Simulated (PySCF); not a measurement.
Input file:

```
{"job": {"kind": "nmr", "xc": "CAM-B3LYP", "basis": "pcSseg-1", "solvent": "acetone", "every": 1, "pop": false}, "charge": 0, "multiplicity": 1}
C      3.477841     0.027010    -0.238293
N      2.271570     0.217493     0.078206
N      1.301877    -0.581595    -0.365096
Si    -0.270092    -0.359944     0.339512
P      0.185383     1.548850     1.473719
N     -1.367912    -0.371804    -0.991193
C     -2.800200    -0.373256    -0.809327
H      4.212102     0.716018     0.136261
H      3.811394    -0.799500    -0.870555
H      1.578915    -1.376550    -0.939117
H     -0.685103    -1.501289     1.161538
H      0.075512     2.118848     0.206788
H     -1.198138     1.749313     1.472909
H     -1.101786     0.150084    -1.815078
H     -3.288331    -0.766615    -1.702001
H     -3.043897    -1.016080     0.033124
H     -3.202093     0.625413    -0.604092
```

Launched as:

```sh
OMP_NUM_THREADS=1 python ens_run.py task.json out
```

Geometry: GFN2-xTB, coordinate held.

These are results of CAM-B3LYP/pcSseg-1, SCF density, in a acetone solvent model, non-relativistic (PySCF 2.14.0), not measurements.

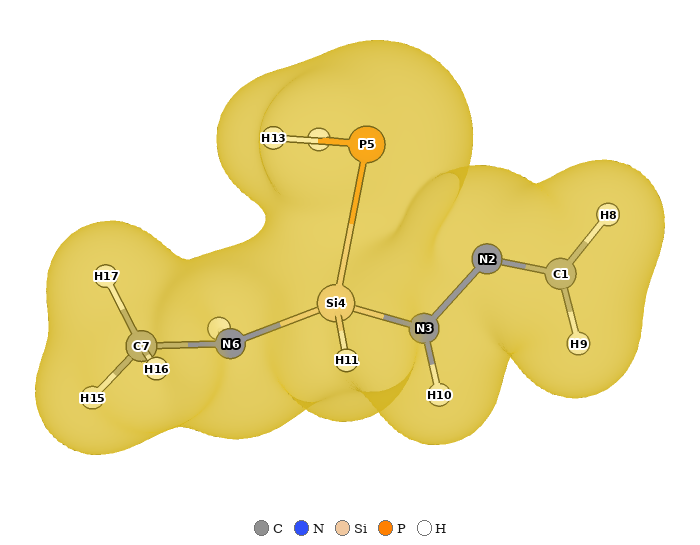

C2H10N3PSi. Isosurface of the electron density at 0.1 e/Å³ (yellow), seen at a tilt.

Question: What does this surface tell about the bonding?

Answer: At this value the surface is in one piece. It bridges the sampled C–N (1.26 Å), N–N (1.33 Å), Si–N (1.73 Å) and Si–P (2.27 Å) contacts, where the density stays above the isovalue. On the grid the lowest density along these lines, outside the cores, is 2.6 e/Å³ (C–N, 1.26 Å), 2.5 e/Å³ (N–N, 1.33 Å), 0.94 e/Å³ (Si–N, 1.73 Å) and 0.66 e/Å³ (Si–P, 2.27 Å).

The CAM-B3LYP/pcSseg-1 NMR shielding run behind this (17 atoms in its input) took 38 s (wall time) on one thread of Arm Neoverse V2, with a peak memory of 0.99 GiB. The host was shared with other jobs.
